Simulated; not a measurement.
# Si$_{19}$O$_{15}$ (interface cell): what the fields show

Si$_{19}$O$_{15}$ (interface cell), 68 atoms, a = 7.68 Å, b = 7.68 Å, c = 19.87 Å, α = 101.81°, β = 89.90°, γ = 90.00°.

Theory: DFT PBE, scalar-relativistic, plane waves, PAW.

Core electrons are frozen (PAW), and the valence fields are smoothed inside the atomic spheres.

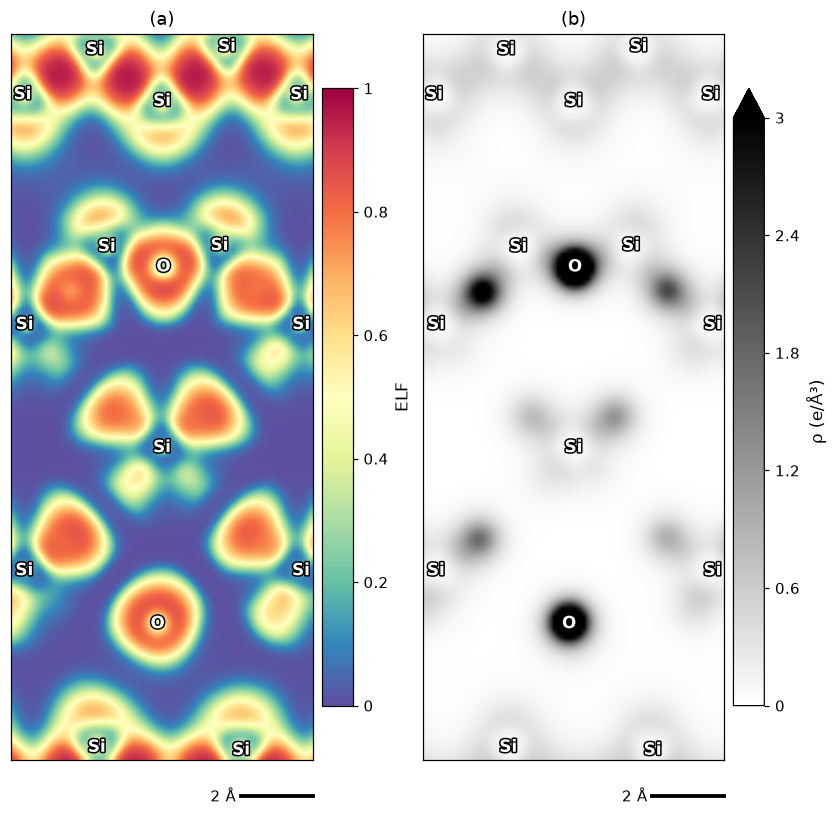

Figure 1. (a) electron localisation function; (b) valence pseudo-density on the (100) plane of the calculation cell.

Question: Read the bonding off the picture.

Answer:
- The plane passes through Si and O nuclei.
- Atoms just off the plane (O, 0.5 Å away) can leave unmarked features too.
- Si–O (1.67 Å): the density is about 1.1 e/Å³ at the midpoint; the ELF peaks at about 0.85 between the atoms, as expected for a shared but strongly polarised pair.
- Si–Si (2.35 Å): ρ at the midpoint is about 0.57 e/Å³; the ELF peaks at about 0.95 between the atoms, as expected for localised, covalent bonding.
- Si–Si (2.41 Å): ρ at the midpoint is about 0.52 e/Å³; the ELF peaks at about 0.95 between the atoms, as expected for localised, covalent bonding.
- The density dies away to nearly zero in the voids.
- The ELF also peaks beside O, away from the bonds: lone-pair regions.

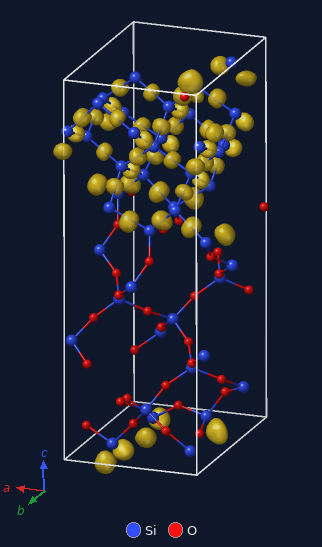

Figure 2. Isosurface of the electron localisation function at 0.9 (yellow), seen at an oblique angle. Core shells and regions of very low density are left out. Sticks mark near contacts.

Question: What do the ELF domains correspond to?

Answer: At this value the surface marks out 46 regions between bonded Si–Si atoms (shared pairs), counted in one cell of 68 atoms. Regions shared between cells count once. Profiles from the grid: Si–O (1.61 Å): the ELF peaks at about 0.85 between the atoms, as expected for a polar covalent bond. Si–Si (2.31 Å): the ELF peaks at about 1 between the atoms; a covalent bond.

Question: Does the calculation give a band gap?

Answer: It is gapped, with a Kohn–Sham gap of 1.1 eV on the k-point mesh (the band edges may lie off the mesh, which would make the gap smaller).

Timing: the PBE single point behind this (68 atoms in its input) took 4.9 min (wall time) on 8 threads of Arm Neoverse V2, with a peak memory of 8.4 GiB. The command was `dft run input.yaml --threads 8 --pin off --max-ram 32768MiB --backend cpu --events-out ev --progress --plain --runs-dir out`. The host was shared with other jobs. The program was a development build.
